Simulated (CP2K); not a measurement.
# PM6 run of C2H9AlOSi (SMILES [AlH2][O]CC[SiH3])

Aim: the vertical electron affinity of C2H9AlOSi at PM6, from 2 runs. 

The results are computed with CP2K 2026.2.

3 further runs of the same task are left out: 1 that didn't finish, 2 set aside as unsound or not needed.

## 1. The molecule

C2H9AlOSi: 14 atoms, total charge 0, spin state singlet. SMILES: `[AlH2][O]CC[SiH3]`. Geometry: a GFN2-xTB relaxation, a rough one for these elements and not checked as a minimum. This is one conformer, not always the lowest.

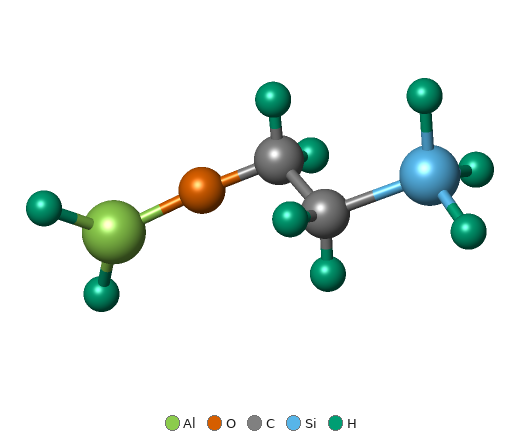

Viewed from a chosen angle; aluminium green, oxygen orange, carbon grey, silicon blue, hydrogen teal.

## 2. Energy and gradient at PM6

Contents of mol.inp:

```
&GLOBAL
  PROJECT_NAME mol
  RUN_TYPE ENERGY_FORCE
  PRINT_LEVEL MEDIUM
&END
&FORCE_EVAL
  METHOD QUICKSTEP
  &DFT
    CHARGE 0
    MULTIPLICITY 1
    &QS
      METHOD PM6
      EPS_DEFAULT 1.0E-10
      &SE
        &COULOMB
          CUTOFF [angstrom] 50
          RC_RANGE [angstrom] 0
        &END
        &EXCHANGE
          CUTOFF [angstrom] 50
          RC_RANGE [angstrom] 0
        &END
      &END
    &END
    # isolated system
    &POISSON
      PERIODIC NONE
      POISSON_SOLVER ANALYTIC
    &END
    # self-consistent field
    &SCF
      SCF_GUESS ATOMIC
      EPS_SCF 1.0E-07
      MAX_SCF 50
      &OT ON
        MINIMIZER DIIS
        PRECONDITIONER FULL_ALL
      &END
      &OUTER_SCF
        EPS_SCF 1.0E-07
        MAX_SCF 10
      &END
    &END
    # extra output
    &PRINT
      &MOMENTS
        PERIODIC F
        REFERENCE COM
        MAX_MOMENT 1
      &END
      &MO_CUBES
        NLUMO 5
        NHOMO -1
        WRITE_CUBE F
      &END
      &HIRSHFELD OFF
      &END
    &END
  &END
  &SUBSYS
    &CELL
      ABC [angstrom] 14 17 13.3
      PERIODIC NONE
    &END
    &COORD
      Al     5.742190    11.386665     6.431100
      O      6.813880    10.168535     6.668090
      C      7.638560     9.048305     6.851810
      C      6.856140     7.756125     6.679880
      Si     7.923960     6.204125     6.925700
      H      4.982400    11.975045     7.626670
      H      5.521250    11.942135     5.019070
      H      8.455570     9.093185     6.122950
      H      8.071600     9.095035     7.857320
      H      6.409910     7.756745     5.682890
      H      6.026180     7.762325     7.390030
      H      7.078900     5.024955     6.729610
      H      8.478670     6.198315     8.280930
      H      9.017600     6.199405     5.951840
    &END
  &END
  # extra output
  &PRINT
    &FORCES ON
    &END
  &END
&END
```

Launch:

```
OMP_NUM_THREADS=1 cp2k.psmp -i mol.inp > mol.out 2>&1
```

Output:

```text
CP2K| version string:                                       CP2K version 2026.2
 CP2K| Input file name                                                   mol.inp

 GLOBAL| Basis set file name                                           BASIS_SET
 GLOBAL| Potential file name                                           POTENTIAL
 GLOBAL| Coordinate file name                                      __STD_INPUT__
 GLOBAL| Method name                                                        CP2K
 GLOBAL| Project name                                                        mol
 GLOBAL| Run type                                                   ENERGY_FORCE
 GLOBAL| FFT library                                                       FFTW3
 GLOBAL| Diagonalization library                                       ScaLAPACK
 GLOBAL| Global print level                                               MEDIUM
 GLOBAL| Total number of message passing processes                             1
 GLOBAL| Number of threads for this process                                    1
 GLOBAL| CPU model name                          Intel(R) Xeon(R) Platinum 8488C

 CELL| Volume [angstrom^3]:                                          3165.400000
 CELL| Vector a [angstrom]:      14.000     0.000     0.000   |a| =    14.000000
 CELL| Vector b [angstrom]:       0.000    17.000     0.000   |b| =    17.000000
 CELL| Vector c [angstrom]:       0.000     0.000    13.300   |c| =    13.300000
 CELL| Angle (b,c), alpha [degree]:                                    90.000000
 CELL| Angle (a,c), beta  [degree]:                                    90.000000
 CELL| Angle (a,b), gamma [degree]:                                    90.000000
 CELL| Numerically orthorhombic:                                             YES
 CELL| Periodicity                                                          NONE

 GENERATE|  Preliminary Number of Bonds generated:                             0
 GENERATE|  Achieved consistency in connectivity generation.

                                   2008 - 2015

 SEMIEMPIRICAL|                             Coulomb Integral cutoff/taper values
 SEMIEMPIRICAL| Cutoff [a.u.]                                             94.486
 SEMIEMPIRICAL| Taper  [a.u.]                                             94.486
 SEMIEMPIRICAL| Range  [a.u.]                                              0.000

 SEMIEMPIRICAL|                            Exchange Integral cutoff/taper values
 SEMIEMPIRICAL| Cutoff [a.u.]                                             94.486
 SEMIEMPIRICAL| Taper  [a.u.]                                             94.486
 SEMIEMPIRICAL| Range  [a.u.]                                              0.000

 ATOMIC KIND INFORMATION

  1. Atomic kind: Al                                    Number of atoms:       1

     Orbital Basis Set                                          Aluminium_STO-6G

       Number of orbital shell sets:                                           3
       Number of orbital shells:                                               3
       Number of primitive Cartesian functions:                               18
       Number of Cartesian basis functions:                                   10
       Number of spherical basis functions:                                    9
       Norm type:                                                              2

     AE Potential information for                                      Aluminium
       Gaussian exponent of the core charge distribution:               1.436369
       Electronic configuration (s p d ...):                       2   1   0   0

  2. Atomic kind: O                                     Number of atoms:       1

     Orbital Basis Set                                             Oxygen_STO-6G

       Number of orbital shell sets:                                           2
       Number of orbital shells:                                               2
       Number of primitive Cartesian functions:                               12
       Number of Cartesian basis functions:                                    4
       Number of spherical basis functions:                                    4
       Norm type:                                                              2

     AE Potential information for                                         Oxygen
       Gaussian exponent of the core charge distribution:               3.753049
       Electronic configuration (s p d ...):                       2   4   0   0

  3. Atomic kind: C                                     Number of atoms:       2

     Orbital Basis Set                                             Carbon_STO-6G

       Number of orbital shell sets:                                           2
       Number of orbital shells:                                               2
       Number of primitive Cartesian functions:                               12
       Number of Cartesian basis functions:                                    4
       Number of spherical basis functions:                                    4
       Norm type:                                                              2

     AE Potential information for                                         Carbon
       Gaussian exponent of the core charge distribution:               3.373250
       Electronic configuration (s p d ...):                       2   2   0   0

  4. Atomic kind: Si                                    Number of atoms:       1

     Orbital Basis Set                                            Silicon_STO-6G

[... 102 lines left out ...]
  eps_taylor     :   0.10000E-15                  max_taylor     :             4
  ----------------------------------- OT ---------------------------------------

  Step     Update method      Time    Convergence         Total energy    Change
  ------------------------------------------------------------------------------
     1 OT DIIS     0.15E+00    0.0     0.24147229       -21.8600903201 -2.19E+01
     2 OT DIIS     0.15E+00    0.0     0.24369777       -25.1622613136 -3.30E+00
     3 OT DIIS     0.15E+00    0.0     0.15191840       -26.7308489237 -1.57E+00
[... 46 lines of this table left out ...]
    50 OT DIIS     0.15E+00    0.0     0.00046414       -28.6934703136 -5.68E-05

  Leaving inner SCF loop after reaching    50 steps.

  Core-core repulsion energy [eV]:                           2020.71433295296424
  Core Hamiltonian energy [eV]:                             -1258.01308613925744
  Two-electron integral energy [eV]:                        -3086.98056338627612
  Electronic energy [eV]:                                   -2801.50336783239527

  Total energy [eV]:                                         -780.78903487943126

  Atomic reference energy [eV]:                               781.12845203208667
  Heat of formation [kcal/mol]:                                 7.82714610392105

  outer SCF iter =    1 RMS gradient =   0.46E-03 energy =        -28.6934703136

  ----------------------------------- OT ---------------------------------------
  Minimizer      : DIIS                : direct inversion
                                         in the iterative subspace
                                         using   7 DIIS vectors
                                         safer DIIS on
  Preconditioner : FULL_ALL            : diagonalization, state selective
  Precond_solver : DEFAULT
  stepsize       :    0.15000000                  energy_gap     :    0.08000000
  eps_taylor     :   0.10000E-15                  max_taylor     :             4
  ----------------------------------- OT ---------------------------------------

  Step     Update method      Time    Convergence         Total energy    Change
  ------------------------------------------------------------------------------
     1 OT DIIS     0.15E+00    0.0     0.00107460       -28.6934841873 -1.39E-05
     2 OT DIIS     0.15E+00    0.0     0.00062093       -28.6935638431 -7.97E-05
     3 OT DIIS     0.15E+00    0.0     0.00013114       -28.6936053361 -4.15E-05
[... 6 lines of this table left out ...]
    10 OT DIIS     0.15E+00    0.0     0.00000005       -28.6936078955 -1.14E-12

  *** SCF run converged in    10 steps ***

  Core-core repulsion energy [eV]:                           2020.71433295296424
  Core Hamiltonian energy [eV]:                             -1257.85375093254697
  Two-electron integral energy [eV]:                        -3087.30672138969294
  Electronic energy [eV]:                                   -2801.50711162739344

  Total energy [eV]:                                         -780.79277867442943

  Atomic reference energy [eV]:                               781.12845203208667
  Heat of formation [kcal/mol]:                                 7.74081213345313

  outer SCF iter =    2 RMS gradient =   0.53E-07 energy =        -28.6936078955
  outer SCF loop converged in   2 iterations or   60 steps

 POPULATION ANALYSIS

  # Atom   Element   Kind        Atomic population                    Net charge
       1      Al        1                 2.431371                      0.568629
       2      O         2                 6.749172                     -0.749172
       3      C         3                 3.722483                      0.277517
[... 10 lines of this table left out ...]
      14      H         5                 1.010293                     -0.010293
 # Total charge                          30.000000                      0.000000

 SE_DIPOLE| Dipole type                                             non-periodic
 SE_DIPOLE| Moment [a.u.]          -0.06521110       0.37409067      -0.01484047
 SE_DIPOLE| Moment [Debye]         -0.16575006       0.95084356      -0.03772070
 SE_DIPOLE| Derivative [a.u.]       0.00000000       0.00000000       0.00000000

 *** WARNING in qs_scf_post_se.F:140 :: Printing of MO cube files not ***
 *** implemented for Semi-Empirical method.                           ***

 ENERGY| Total FORCE_EVAL ( QS ) energy [hartree]            -28.693607895517516

 FORCES| Atomic forces [hartree/bohr]
 FORCES|   Atom     x               y               z               |f|
 FORCES|      1 -2.58506923E-02  2.36002834E-02 -5.45935507E-03   3.54264904E-02
 FORCES|      2  4.65501014E-02 -4.64521194E-02  1.02796956E-02   6.65611258E-02
 FORCES|      3 -8.24003174E-03  2.79988679E-03 -1.80787953E-03   8.88852730E-03
[... 11 lines of this table left out ...]
 FORCES| Sum    -4.30211422E-16 -1.48492330E-15 -3.95516953E-16
 FORCES| Total atomic force                                       1.59577966E-15

 MEMORY| Estimated peak process memory [MiB]                                 188

 -------------------------------------------------------------------------------
 ----                             MULTIGRID INFO                            ----
 -------------------------------------------------------------------------------
 total grid count     :          4422              cutoff [a.u.]            1.00

 -------------------------------------------------------------------------------
 -                                                                             -
 -                                T I M I N G                                  -
 -                                                                             -
 -------------------------------------------------------------------------------
 SUBROUTINE                       CALLS  ASD         SELF TIME        TOTAL TIME
                                MAXIMUM       AVERAGE  MAXIMUM  AVERAGE  MAXIMUM
 CP2K                                 1  1.0    0.005    0.005    0.657    0.657
 qs_forces                            1  2.0    0.000    0.000    0.646    0.646
 qs_energies                          1  3.0    0.000    0.000    0.637    0.637
 scf_env_do_scf                       1  4.0    0.000    0.000    0.632    0.632
 scf_env_do_scf_inner_loop           60  5.0    0.005    0.005    0.614    0.614
 qs_scf_new_mos                      60  6.0    0.001    0.001    0.539    0.539
 qs_scf_loop_do_ot                   60  7.0    0.000    0.000    0.539    0.539
 ot_scf_mini                         60  8.0    0.001    0.001    0.512    0.512
 dbcsr_multiply_generic            1302 11.3    0.025    0.025    0.450    0.450
 ot_mini                             60  9.0    0.000    0.000    0.335    0.335
 qs_ot_get_derivative                60 10.0    0.000    0.000    0.256    0.256
 make_m2s                          2604 12.3    0.014    0.014    0.224    0.224
 qs_ot_get_derivative_diag           49 11.0    0.001    0.001    0.158    0.158
 make_images                       2604 13.3    0.032    0.032    0.139    0.139
 qs_ot_get_p                         62  8.9    0.000    0.000    0.137    0.137
 -------------------------------------------------------------------------------

 -------------------------------------------------------------------------------
```

It took 1.6 s on 1 thread of Intel Xeon Platinum 8488C (Sapphire Rapids), shared host; peak memory 0.19 GiB.

(Part 1 of 2 ends here.)
